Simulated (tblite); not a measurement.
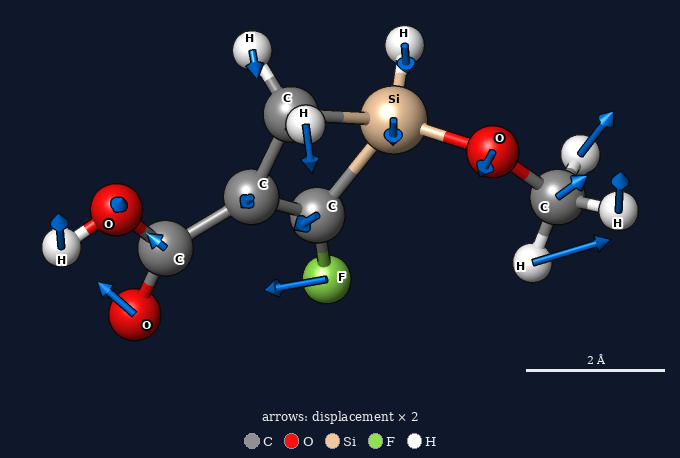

A relaxation of C$_{5}$H$_{7}$FO$_{3}$Si. The starting structure is drawn; blue arrows show the displacements, 2 times their true length. The two geometries are superimposed by the best rigid fit.

Style: ball-and-stick. Shown at a tilt.

Theory: GFN2-xTB geometry optimisation, gas phase in tblite. 

> What did the optimiser do to the structure, and how much energy did it gain?

The atom that moves furthest after the best rigid fit is an H atom (0.61 Å). By element the largest moves are H 0.61 Å, F 0.52 Å, O 0.38 Å, C 0.31 Å, Si 0.29 Å. Near-neighbour distances that change, for instance: O–Si 1.672 → 1.608 Å, C–Si 1.863 → 1.912 Å, H–Si 1.487 → 1.458 Å, C–H 1.112 → 1.090 Å. Bond angles that change, for instance: C–O–Si 118.7° → 131.9°, O–Si–C 117.5° → 110.3°, C–C–C 132.9° → 125.6°. Among other motions, torsion angles change about O–Si by about 25°. The energy falls by 0.424 eV in 100 geometry steps. Cost: 1.3 s on 1 thread of Arm Neoverse N1 (shared host).
